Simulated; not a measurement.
# Si on the Y(0001) surface

Si atoms on one face of a Y(0001) slab of four planes, one for every four atoms of the outermost plane. The atoms were relaxed with LDA. Deeper planes are drawn paler.

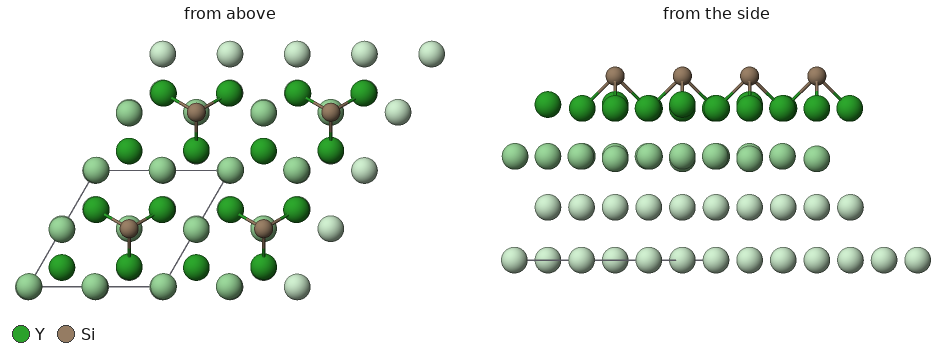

Each Si sits in a hollow between three atoms, 1.70 Å above the outermost plane of Y, with Si–Y distances of 2.71 Å. An atom of the second plane lies straight below, which makes it the hcp hollow. Whether another site would be lower in energy isn't told by this run.

Measured cost: 4.7 min on 4 threads of Intel Xeon Platinum 8259CL at 2.50GHz (Skylake/Cascade Lake), shared host (relaxation of atoms and DOS, LDA, Y16Si, 17 atoms, k-mesh 5×5×1, cutoff 420 eV).
